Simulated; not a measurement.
# Work function of Pt(100): what the settings cost and change

How far do cutoff, k-mesh and smearing move the work function of Pt(100)?

Program: an electronic-structure code. Level of theory: plane-wave DFT, PBE, built-in PAW. Results are calculated unless marked as measured.

## Step 1: The starting structure

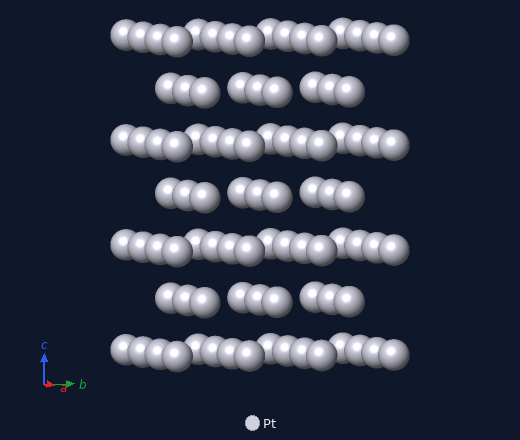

The cell as given, from the side, with the c axis up (platinum light grey). 3×3×1 cells are drawn. Some periodic images of atoms are drawn too.

The cell holds 7 atoms: 7 Pt. Cell: a = 2.772 Å, b = 2.772 Å, c = 29.760 Å, α = 90.0°, β = 90.0°, γ = 90.0°. Vacuum lies along c.

Coordinates:

```cif
data_structure
_symmetry_space_group_name_H-M 'P 1'
_symmetry_Int_Tables_number 1
_cell_length_a 2.7719
_cell_length_b 2.7719
_cell_length_c 29.7600
_cell_angle_alpha 90.000
_cell_angle_beta 90.000
_cell_angle_gamma 90.000
_cell_volume 228.65
loop_
_atom_site_label
_atom_site_type_symbol
_atom_site_fract_x
_atom_site_fract_y
_atom_site_fract_z
_atom_site_occupancy
Pt1 Pt 0.00000 0.00000 0.30242 1
Pt2 Pt 0.50000 0.50000 0.36828 1
Pt3 Pt 0.00000 0.00000 0.43414 1
Pt4 Pt 0.50000 0.50000 0.50000 1
Pt5 Pt 0.00000 0.00000 0.56586 1
Pt6 Pt 0.50000 0.50000 0.63172 1
Pt7 Pt 0.00000 0.00000 0.69758 1
```

## Step 2: Slab, setting cutoff 200 eV

A work function rests on the faint tail of the density, so the SCF threshold is tight. The cutoff is raised first; then mesh and smearing are varied at the default cutoff.

input.yaml

```yaml
crystal:
  lattice:
    - [2.7718585823, 0.0, 0.0]
    - [0.0, 2.7718585823, 0.0]
    - [0.0, 0.0, 29.76]
  atoms:
    - { symbol: Pt, position: [0.0, 0.0, 0.3024193548] }
    - { symbol: Pt, position: [0.5, 0.5, 0.3682795699] }
    - { symbol: Pt, position: [0.0, 0.0, 0.4341397849] }
    - { symbol: Pt, position: [0.5, 0.5, 0.5] }
    - { symbol: Pt, position: [0.0, 0.0, 0.5658602151] }
    - { symbol: Pt, position: [0.5, 0.5, 0.6317204301] }
    - { symbol: Pt, position: [0.0, 0.0, 0.6975806452] }
kpoints:
  mp_grid: { grid: [15, 15, 1] }
hamiltonian:
  xc: pbe
scf:
  occupations: { method: fermi_dirac, width: 0.1 }
  convergence: { dr2_threshold: 1.0e-09 }
efield:
  axis: 3
  dipole_correction: true
  ramp_position: 0.97
  ramp_width: 0.06
basis:
  ecutwfc: "200 eV"
output:
  write_potential: true
  write_density: true
  volumetric_format: npy
  elf: true
```

The run is started by

```console
> dft run input.yaml --threads 2 --pin off --max-ram 3072MiB --backend cpu --events-out ev --progress --plain --runs-dir out
```

Numbers of over 12 decimals in the logs are rounded to 6 here.

Log:

```text
Warning: basis.ecutwfc = 200 eV is below the records' recommended 420 eV, and the density's cutoff is lower with it unless basis.ecutrho_ratio is high enough to keep the records' density cutoff: compare with a run at a higher cutoff
Engine: dft, aarch64-unknown-linux-gnu
Pseudopotentials: kind: paw
Pseudopotential: Pt, paw, valence charge 18, recommended cutoff 420 eV (normal), Pt.paw
Functional definition: PBE
  parameter kappa = 0.804
  parameter beta = 0.066725
  exchange = pbe_x(kappa = kappa, mu = beta*pi^2/3)
  correlation = pbe_c(beta = beta)
Crystal: 7 atoms, lattice volume = 228.652 Å³
Basis set: ecut = 200 eV, 1465 PW (Γ)
Bands: 76, of which v1, the nominal top of the filled ones, is band 63 counted from 1 (62 counted from 0)
Symmetry: 8 space group operations
k-points: 36 of 225
Non-local potential: Pt, projectors of the file, l = 0: 3, l = 1: 2, l = 2: 2, l = 3: 1
PAW form: soft (Blöchl's): semilocal exchange-correlation on the pseudo side does not see the compensation charge
PAW one-centre angular grid: Pt, 590 points (default); XC on 64 Gauss nodes
Initial density: superposition of atomic densities (neutral atoms: chi_scale 0, normalization atom), corrected by the library's trained network
Initial wavefunctions: pseudopotential atomic-orbital guess
Functional: x = pbe(κ = 0.804, μ = 0.219515), c = pbe(β = 0.066725)
SCF iter   1: F=—  HF=-87590.071511 eV  |F-HF|=—  |Δ(HF+E_count)|=         —  Δρ=1.11e-1  dr2=3.45e1  ethr=1.77e-3  p=-0.000 e·Å  D=-4.33e-14 V/Å  ΔV_dip=0.00 eV  dr2_dipole=9.18e-7  V_vac-E_F(+/−)=4.19/4.19 eV  ⟨swp⟩=7.6  Hψ=11252  notcnv=0  defer=46
efield: sawtooth ramp at fractional position 0.9700 (set: `efield.ramp_position`, or a place that a band, a saddle search or an elastic batch's reference lends), width 0.0600; the density the first Hamiltonian is built on has a dipole p = -0.000 e·Å; the dipole correction subtracts the counter field D = -4.33e-14 V/Å, which shifts the + side's vacuum level by +0.00 eV against the − side's; the planar-averaged density in the ramp window peaks in size at 1.0e-5 e/Å³
preconditioner: auto → LDOS  [metal: Δε(μ)=0.008 eV  Ē_g=7.432 eV  σ=0.100 eV  W_gap=0.02  n_scr=58 (ndim 8)  ℏωp=20.5 eV  f_vac=0.495  D(μ)=11.94/eV (n_scr^D=104)  β→1.0]
SCF iter   2: F=—  HF=-87587.940994 eV  |F-HF|=—  |Δ(HF+E_count)|=    2.13e0  Δρ=7.37e-2  dr2=1.21e1  ethr=1.77e-3  p=0.000 e·Å  D=3.43e-5 V/Å  ΔV_dip=-0.00 eV  dr2_dipole=1.34e-6  V_vac-E_F(+/−)=6.76/6.77 eV  ⟨swp⟩=3.0  Hψ=7351  notcnv=0  defer=97
SCF iter   3: F=—  HF=-87583.804926 eV  |F-HF|=—  |Δ(HF+E_count)|=    4.14e0  Δρ=9.64e-3  dr2=2.58e-1  ethr=1.77e-3  p=0.000 e·Å  D=4.99e-6 V/Å  ΔV_dip=-0.00 eV  dr2_dipole=1.68e-7  V_vac-E_F(+/−)=6.27/6.28 eV  ⟨swp⟩=3.0  Hψ=6559  notcnv=0  defer=115
SCF iter   4: F=—  HF=-87583.753615 eV  |F-HF|=—  |Δ(HF+E_count)|=   5.13e-2  Δρ=2.57e-3  dr2=8.48e-2  ethr=2.04e-4  p=0.000 e·Å  D=6.94e-6 V/Å  ΔV_dip=-0.00 eV  dr2_dipole=4.21e-9  V_vac-E_F(+/−)=6.20/6.21 eV  ⟨swp⟩=3.2  Hψ=6112  notcnv=0  defer=115
SCF iter   5: F=—  HF=-87583.744960 eV  |F-HF|=—  |Δ(HF+E_count)|=   8.66e-3  Δρ=8.90e-4  dr2=8.14e-3  ethr=6.73e-5  p=0.000 e·Å  D=3.40e-6 V/Å  ΔV_dip=-0.00 eV  dr2_dipole=5.35e-9  V_vac-E_F(+/−)=6.30/6.31 eV  ⟨swp⟩=2.0  Hψ=3765  notcnv=0  defer=115
SCF iter   6: F=—  HF=-87583.745415 eV  |F-HF|=—  |Δ(HF+E_count)|=   4.54e-4  Δρ=5.33e-4  dr2=1.65e-3  ethr=6.46e-6  p=0.000 e·Å  D=1.11e-6 V/Å  ΔV_dip=-0.00 eV  dr2_dipole=1.00e-10  V_vac-E_F(+/−)=6.30/6.30 eV  ⟨swp⟩=2.1  Hψ=3558  notcnv=0  defer=115
SCF iter   7: F=—  HF=-87583.745273 eV  |F-HF|=—  |Δ(HF+E_count)|=   1.41e-4  Δρ=1.85e-4  dr2=2.32e-4  ethr=1.31e-6  p=-0.000 e·Å  D=-3.46e-7 V/Å  ΔV_dip=0.00 eV  dr2_dipole=2.71e-10  V_vac-E_F(+/−)=6.29/6.30 eV  ⟨swp⟩=2.1  Hψ=3746  notcnv=0  defer=115
SCF iter   8: F=—  HF=-87583.745376 eV  |F-HF|=—  |Δ(HF+E_count)|=   1.03e-4  Δρ=7.20e-5  dr2=2.46e-5  ethr=1.84e-7  p=-0.000 e·Å  D=-3.20e-7 V/Å  ΔV_dip=0.00 eV  dr2_dipole=5.39e-11  V_vac-E_F(+/−)=6.29/6.30 eV  ⟨swp⟩=2.1  Hψ=3980  notcnv=0  defer=115
SCF iter   9: F=—  HF=-87583.745369 eV  |F-HF|=—  |Δ(HF+E_count)|=   7.15e-6  Δρ=2.61e-5  dr2=1.16e-5  ethr=1.95e-8  p=-0.000 e·Å  D=-4.14e-8 V/Å  ΔV_dip=0.00 eV  dr2_dipole=3.24e-12  V_vac-E_F(+/−)=6.29/6.30 eV  ⟨swp⟩=2.0  Hψ=3894  notcnv=0  defer=115
SCF iter  10: F=—  HF=-87583.745373 eV  |F-HF|=—  |Δ(HF+E_count)|=   4.47e-6  Δρ=1.48e-5  dr2=1.13e-6  ethr=9.20e-9  p=0.000 e·Å  D=2.66e-8 V/Å  ΔV_dip=-0.00 eV  dr2_dipole=1.01e-12  V_vac-E_F(+/−)=6.29/6.30 eV  ⟨swp⟩=2.1  Hψ=3320  notcnv=0  defer=115
SCF iter  11: F=—  HF=-87583.745364 eV  |F-HF|=—  |Δ(HF+E_count)|=   9.13e-6  Δρ=4.21e-6  dr2=1.21e-7  ethr=8.97e-10  p=0.000 e·Å  D=9.65e-9 V/Å  ΔV_dip=-0.00 eV  dr2_dipole=2.51e-12  V_vac-E_F(+/−)=6.29/6.30 eV  ⟨swp⟩=2.1  Hψ=3867  notcnv=0  defer=115
SCF iter  12: F=—  HF=-87583.745364 eV  |F-HF|=—  |Δ(HF+E_count)|=   4.21e-8  Δρ=1.19e-6  dr2=6.48e-9  ethr=9.61e-11  p=0.000 e·Å  D=7.95e-9 V/Å  ΔV_dip=-0.00 eV  dr2_dipole=5.10e-13  V_vac-E_F(+/−)=6.29/6.30 eV  ⟨swp⟩=2.0  Hψ=3877  notcnv=0  defer=115
SCF iter  13: F=—  HF=-87583.745364 eV  |F-HF|=—  |Δ(HF+E_count)|=   1.57e-9  Δρ=5.96e-7  dr2=2.21e-9  ethr=1.00e-12  p=-0.000 e·Å  D=-2.97e-9 V/Å  ΔV_dip=0.00 eV  dr2_dipole=1.12e-14  V_vac-E_F(+/−)=6.29/6.30 eV  ⟨swp⟩=11.8  Hψ=8807  notcnv=0
SCF iter  14: F=-87583.745364 eV  HF=-87583.745364 eV  |F-HF|=2.33e-10  |Δ(HF+E_count)|=  2.18e-10  Δρ=3.52e-7  dr2=6.02e-10  ethr=1.00e-12  p=0.000 e·Å  D=2.92e-9 V/Å  ΔV_dip=-0.00 eV  dr2_dipole=6.07e-15  V_vac-E_F(+/−)=6.29/6.30 eV  ⟨swp⟩=2.1  Hψ=4854  notcnv=0
WARN: efield: at this solve's end the planar-averaged density reaches 1.09e-4 e/Å³ inside the ramp window [0.9364, 0.0636] (bound 1e-5 e/Å³); the window's nearer edge stands 7.11 Å from this solve's nearest atom along the axis. Its work functions, free energy, forces, stress, dipole, levels and responses can be off, and this figure does not tell by how much. The cell may have no vacuum along `efield.axis`. A short vacuum, a low `basis.ecutwfc` or `basis.ecutrho_ratio` and negative occupations (`scf.occupations.method`) can put density there. See the manual's quickstart, § The vacuum guard
SCF 1 converged in 14 iterations: F = -87583.745364 eV  dr2 = 6.02e-10
  greatest PAW one-centre occupation: 1.026 electrons in one spin orbital (limit 2), on the Pt atom at site 6 (counted from 0), in its partial waves of l = 1
WARN: The output density's exchange-correlation potential varies sharply where the density is thin. Do not read a vacuum level from v_tot or v_xc, or from such a field of the output density. On a cell that repeats whose density bears no net charge and no dipole along the vacuum's axis use v_es (v_loc + v_h of the components); under efield.dipole_correction with no amplitude use v_es + v_field, which holds any externa [...]
SCF converged after 14 iterations
Free energy (F): -87583.745364 eV
Harris-Foulkes:  -87583.745364 eV  (|F-HF|=2.33e-10)
Internal energy: -87583.316558 eV  (E = F + TS)
E sigma→0 (E₀):  -87583.530961 eV
Entropy (-TS):   -0.428806 eV (-61.258 meV/atom)
Fermi energy:    7.466937 eV
Dipole field:    D = 0.000000 V/Å  (p = 0.000000 e·Å, saw-weighted, corrected)
Work function:   Φ+ = 6.2927 eV (in doubt: plateau slope 3.5e-2 eV/Å)   Φ− = 6.2981 eV (in doubt: plateau slope 3.1e-2 eV/Å)
Levels:          The Fermi level and band energies are counted from a zero that moves with the ramp; work functions are not
Vacuum region:   at the solve's end the planar-averaged density reaches 1.09e-4 e/Å³ inside the ramp window [0.9364, 0.0636] (bound 1e-5 e/Å³)
--- Per-component energies (eV) ---
  E_band       = -2960.224971
  E_kinetic    = 4631.690661
  E_local      = -282187.709919  (includes V_loc(G=0)·N_el)
  E_nonlocal   = 1146.425346
  E_hartree    = 138753.521458
  E_xc         = -1868.313371
  E_vxc        = -2167.622952  (∫ρ·V_xc dr)
  E_paw        = -66066.408483  (= ΣΔE_a)
  E_vpaw       = -1890.046426  (= ΣTr[D̂ρ^β])
  E_aug_tail   = -0.005916  (compensation charges beyond the density's cutoff)
  E_efield     = 0.000000  (sawtooth field / dipole correction)
  E_vefield    = 0.000000  (∫n·V_field dr)
  E_ewald      = 118007.483664
  E_smearing   = -0.428806  (= −TS)
  E_closure    = -0.000000  (closes the sum)
  Σ components = -87583.745364   (vs F -87583.745364, Δ=0.00e0)
--- Band table (eV; the first three rows and the last of 36) ---
  k-point 0: bands = [... 59 lower, 6.8850, 6.8850, 7.0978, 7.4291, 7.4976, 7.4976, 7.7260, 7.7660, ... 9 higher]
  k-point 1: bands = [... 59 lower, 6.6379, 7.0291, 7.1175, 7.1646, 7.1952, 7.4914, 7.4939, 7.6618, ... 9 higher]
  k-point 2: bands = [... 59 lower, 6.4790, 6.5612, 6.9273, 7.0758, 7.1776, 7.3030, 7.4924, 7.7236, ... 9 higher]
  k-point 35: bands = [... 59 lower, 7.6832, 7.7406, 8.1355, 8.1798, 10.1475, 10.7999, 11.6327, 12.2711, ... 9 higher]
```

Elapsed: 50 s, on 2 threads of Arm Neoverse N1, shared host; peak memory 0.45 GiB; 89 s of CPU time.

Numbers from this step:

```
energy at zero smearing   : -87583.5310 eV
work function, upper face : 6.293 eV
```

Running mean over 1.96 Å of the planar mean; the ramp of the sawtooth is left out. Electron's electrostatic potential energy less the Fermi level against z:

| z (Å) | electron's electrostatic potential energy less the Fermi level (eV) |
| --- | --- |
| 4 | 6.17 |
| 5 | 6.08 |
| 6 | 5.93 |
| 7 | 5.15 |
| 8 | -2.98 |
| 9 | -11.3 |
| 10 | -12.0 |
| 11 | -12.2 |
| 12 | -12.3 |
| 13 | -12.3 |
| 14 | -12.3 |
| 15 | -12.2 |
| 16 | -12.3 |
| 17 | -12.3 |
| 18 | -12.2 |
| 19 | -12.1 |
| 20 | -11.9 |
| 21 | -10.5 |
| 22 | 0.0467 |
| 23 | 5.51 |
| 24 | 5.98 |
| 25 | 6.11 |
| 26 | 6.19 |

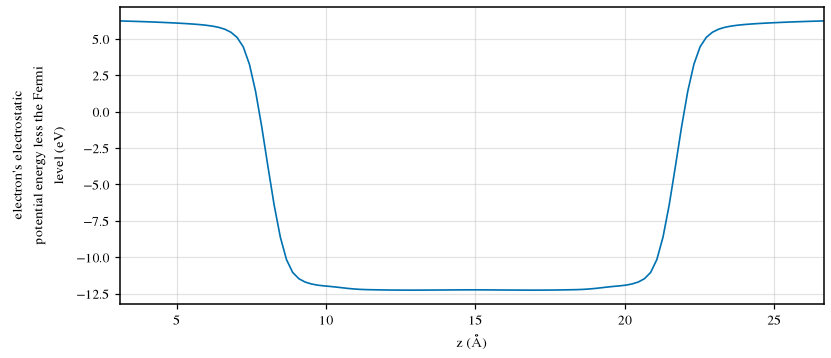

Electron's electrostatic potential energy less the Fermi level, plotted against z.

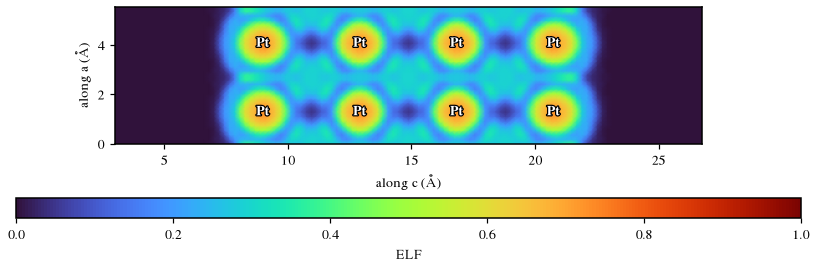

ELF in the ca plane at fractional y = 0.000, with atoms of Pt within 0.2 Å of it. It is the smooth field of the valence electrons, not physical close to the nuclei. The map starts off the cell's origin, so that atoms lie inside it. The far vacuum is left out of the map.

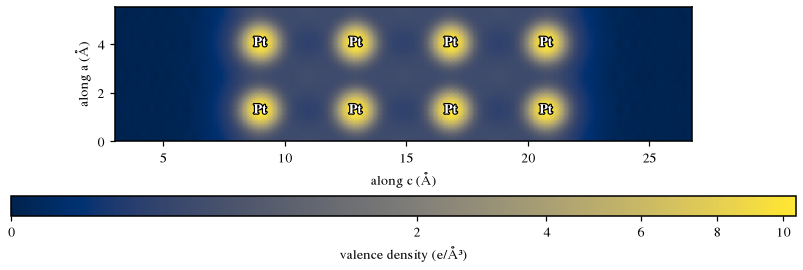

Valence density in the ca plane at fractional y = 0.000, with atoms of Pt within 0.2 Å of it. It is the smooth field of the valence electrons, not physical close to the nuclei. The map starts off the cell's origin, so that atoms lie inside it. The colour scale is stretched toward low values. The far vacuum is left out of the map.

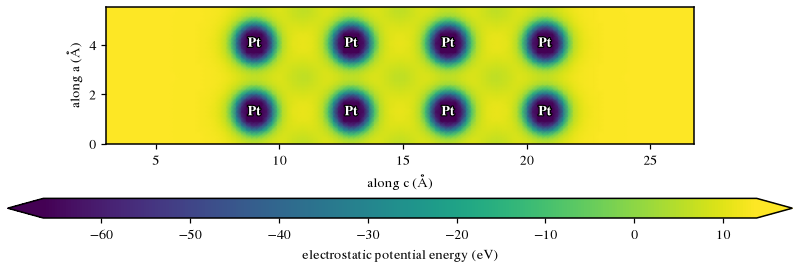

Electrostatic potential energy in the ca plane at fractional y = 0.000, with atoms of Pt within 0.2 Å of it. With pseudopotentials it is smooth inside the atoms' cores, unlike the true potential. The map starts off the cell's origin, so that atoms lie inside it. The far vacuum is left out of the map.

The work function is 6.293 eV. The program marks this work function as in doubt.

## Step 3: Run

input.yaml, as its differences from that of step 2:

```diff
@@ -26,3 +26,3 @@
 basis:
-  ecutwfc: "200 eV"
+  ecutwfc: "300 eV"
 output:
@@ -31,2 +31 @@
   volumetric_format: npy
-  elf: true
```

Log:

```text
[...]
Crystal: 7 atoms, lattice volume = 228.652 Å³
Basis set: ecut = 300 eV, 2681 PW (Γ)
Bands: 76, of which v1, the nominal top of the filled ones, is band 63 counted from 1 (62 counted from 0)
Symmetry: 8 space group operations
k-points: 36 of 225
[...]
k-point 0: bands = [... 59 lower, 6.9123, 7.0731, 7.0997, 7.4642, 7.6731, 7.6731, 7.7912, 7.8199, ... 9 higher]
  k-point 1: bands = [... 59 lower, 6.7892, 7.2373, 7.2979, 7.3252, 7.3654, 7.6934, 7.7342, 7.8252, ... 9 higher]
  k-point 2: bands = [... 59 lower, 6.6891, 6.8129, 7.0572, 7.3056, 7.3603, 7.5333, 7.6564, 7.9478, ... 9 higher]
  k-point 35: bands = [... 59 lower, 8.1369, 8.1429, 8.6682, 8.7030, 10.0275, 10.7030, 11.6602, 12.2668, ... 9 higher]
[key lines of the parts left out:]
SCF converged after 12 iterations
Free energy (F): -87658.536075 eV
Fermi energy:    7.721637 eV
Dipole field:    D = 0.000000 V/Å  (p = 0.000001 e·Å, saw-weighted, corrected)
Work function:   Φ+ = 5.6726 eV   Φ− = 5.6727 eV
```

Wall time 67 s (2 threads); peak memory 0.62 GiB.

The work function is 5.673 eV, -0.620 eV from the run “cutoff 200 eV”, at 1.3 times its CPU time.

## Step 4: Run

input.yaml, as its differences from that of step 3:

```diff
@@ -26,3 +26,3 @@
 basis:
-  ecutwfc: "300 eV"
+  ecutwfc: "420 eV"
 output:
```

Log:

```text
[...]
Crystal: 7 atoms, lattice volume = 228.652 Å³
Basis set: ecut = 420 eV, 4543 PW (Γ)
Bands: 76, of which v1, the nominal top of the filled ones, is band 63 counted from 1 (62 counted from 0)
Symmetry: 8 space group operations
k-points: 36 of 225
[...]
k-point 0: bands = [... 59 lower, 6.9146, 7.0661, 7.1058, 7.4707, 7.6782, 7.6782, 7.8005, 7.8349, ... 9 higher]
  k-point 1: bands = [... 59 lower, 6.7954, 7.2419, 7.3033, 7.3275, 7.3663, 7.7024, 7.7426, 7.8357, ... 9 higher]
  k-point 2: bands = [... 59 lower, 6.6944, 6.8152, 7.0615, 7.3123, 7.3617, 7.5401, 7.6652, 7.9590, ... 9 higher]
  k-point 35: bands = [... 59 lower, 8.1402, 8.1516, 8.6786, 8.7130, 10.0124, 10.6888, 11.6448, 12.2508, ... 9 higher]
[key lines of the parts left out:]
SCF converged after 12 iterations
Free energy (F): -87659.477503 eV
Fermi energy:    7.726634 eV
Dipole field:    D = -0.000000 V/Å  (p = -0.000000 e·Å, saw-weighted, corrected)
Work function:   Φ+ = 5.6655 eV   Φ− = 5.6655 eV
```

Run time: 99 s. Hardware: 2 threads; peak memory 0.87 GiB; 2.9 min of CPU time.

The work function is 5.665 eV, -0.627 eV from the run “cutoff 200 eV”, at 2.0 times its CPU time.

## Step 5: Slab

input.yaml, as its differences from that of step 4:

```diff
@@ -26,3 +26,3 @@
 basis:
-  ecutwfc: "420 eV"
+  ecutwfc: "600 eV"
 output:
```

Log:

```text
[...]
Crystal: 7 atoms, lattice volume = 228.652 Å³
Basis set: ecut = 600 eV, 7719 PW (Γ)
Bands: 76, of which v1, the nominal top of the filled ones, is band 63 counted from 1 (62 counted from 0)
Symmetry: 8 space group operations
k-points: 36 of 225
[...]
k-point 0: bands = [... 59 lower, 6.9145, 7.0656, 7.1056, 7.4705, 7.6781, 7.6781, 7.8004, 7.8347, ... 9 higher]
  k-point 1: bands = [... 59 lower, 6.7951, 7.2417, 7.3032, 7.3274, 7.3661, 7.7022, 7.7424, 7.8355, ... 9 higher]
  k-point 2: bands = [... 59 lower, 6.6942, 6.8150, 7.0613, 7.3122, 7.3615, 7.5399, 7.6650, 7.9588, ... 9 higher]
  k-point 35: bands = [... 59 lower, 8.1402, 8.1515, 8.6789, 8.7133, 10.0116, 10.6880, 11.6440, 12.2500, ... 9 higher]
[key lines of the parts left out:]
SCF converged after 12 iterations
Free energy (F): -87659.490935 eV
Fermi energy:    7.726495 eV
Dipole field:    D = -0.000000 V/Å  (p = -0.000000 e·Å, saw-weighted, corrected)
Work function:   Φ+ = 5.6654 eV   Φ− = 5.6655 eV
```

Elapsed: 2.9 min, on 2 threads; peak memory 1.3 GiB; 5 min of CPU time.

The work function is 5.665 eV, -0.000 eV from the run “cutoff 420 eV”, at 1.7 times its CPU time.

## Step 6: Run

input.yaml, as its differences from that of step 5:

```diff
@@ -14,3 +14,3 @@
 kpoints:
-  mp_grid: { grid: [15, 15, 1] }
+  mp_grid: { grid: [3, 3, 1] }
 hamiltonian:
@@ -25,4 +25,2 @@
   ramp_width: 0.06
-basis:
-  ecutwfc: "600 eV"
 output:
```

Log:

```text
[...]
Crystal: 7 atoms, lattice volume = 228.652 Å³
Basis set: ecut = 420 eV, 4543 PW (Γ)
Bands: 76, of which v1, the nominal top of the filled ones, is band 63 counted from 1 (62 counted from 0)
Symmetry: 8 space group operations
k-points: 3 of 9
[...]
Work function:   Φ+ = 5.6831 eV   Φ− = 5.6831 eV
[...]
--- Band table (eV) ---
  k-point 0: bands = [... 59 lower, 6.9305, 7.0941, 7.2167, 7.5939, 7.6614, 7.6614, 7.8537, 7.9095, ... 9 higher]
  k-point 1: bands = [... 59 lower, 7.1174, 7.1828, 7.3478, 7.4631, 7.5415, 7.6452, 7.7997, 7.8872, ... 9 higher]
  k-point 2: bands = [... 59 lower, 7.0167, 7.2721, 7.3589, 7.6664, 8.0821, 8.3606, 9.5737, 10.6785, ... 9 higher]
[key lines of the parts left out:]
SCF converged after 13 iterations
Free energy (F): -87658.252045 eV
Fermi energy:    7.585835 eV
Dipole field:    D = -0.000000 V/Å  (p = -0.000001 e·Å, saw-weighted, corrected)
```

It took 11 s on 2 threads; peak memory 0.45 GiB; 16 s of CPU time.

The work function is 5.683 eV, +0.018 eV from the run “cutoff 420 eV”, at 0.089 times its CPU time.

[end of part 1 of 2]

[Logs are printed without paths, hosts, clocks, repeated set-up lines and the standing remarks that a program may print on its own settings, such as how far it seeks lower states.]

[Hosts, paths, dates, database ids (printed as entryN), source tags and the programs' standing remarks are cut or masked in the printed files.]

[Maps of the electrostatic potential energy from the program leave out the sawtooth potential of an applied field or a dipole correction, so their vacuum need not be flat; planar profiles and work functions include it.]
